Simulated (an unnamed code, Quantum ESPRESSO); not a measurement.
# 1T-PtS2, 1 layer: the energy at a withheld member of a series

**Set-up.** Quantum ESPRESSO 7.5, PBE, GBRV ultrasoft. Cell and atoms are first relaxed; each strained cell is then held and the atoms relax in it. A periodic run with 15 Å of vacuum in the starting cell gives the vacuum levels, and bands follow along a path. The series steps biaxial strain. Energies count from the lowest.

| biaxial strain | energy (eV) |
| --- | --- |
| -4 % | 0.1286 |
| -3 % | 0.0719 |
| -2 % | 0.0319 |
| -1 % | 0.0080 |
| 0 % | 0.0000 |
| 1 % | 0.0071 |
| 3 % | 0.0645 |
| 4 % | 0.1136 |

**Question.** What is the energy at 2 %?

**Fit.** The rows at 1 % and 3 % give a slope of (0.0645 − (0.0071))/(3 − (1)) = 0.0287, so a straight line gives 0.0358 eV. A parabola through these and the row at 0 % gives 0.0286 eV.

What the calculation gave: 0.0287 eV. The line misses by +0.0071 and the parabola by −0.0001 eV. The parabola does better.

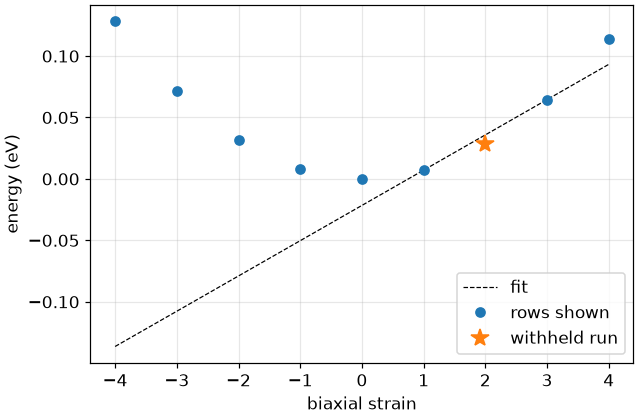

The rows shown, the fit and the withheld run.

**Limits.** Semilocal gaps are too small; the 1×1 cell can't ripple over many cells under compression as a free sheet would. No spin-orbit coupling.

Wall times in the study that this comes from, which may hold more runs than are used here (PBE, PtS2, 3 atoms), all on 4 MPI ranks of AMD EPYC 9R14 (Zen 4), shared host:

| program | run | k-mesh | cutoff | runs | wall time |
| --- | --- | --- | --- | --- | --- |
| Quantum ESPRESSO's pw.x | relaxation of atoms | 12×12×1 | 50 Ry | 9 | 16 to 67 s each |
| Quantum ESPRESSO's pw.x | SCF | 12×12×1 | 40 Ry | 9 | 10 to 11 s each |
| Quantum ESPRESSO's pp.x | post-processing | – | – | 9 | 1.3 s each |
| Quantum ESPRESSO's pw.x | bands at fixed density | – | 40 Ry | 9 | 10 to 12 s each |

Each time is that of one step. Some steps read the files of earlier runs, which need not all be listed here.
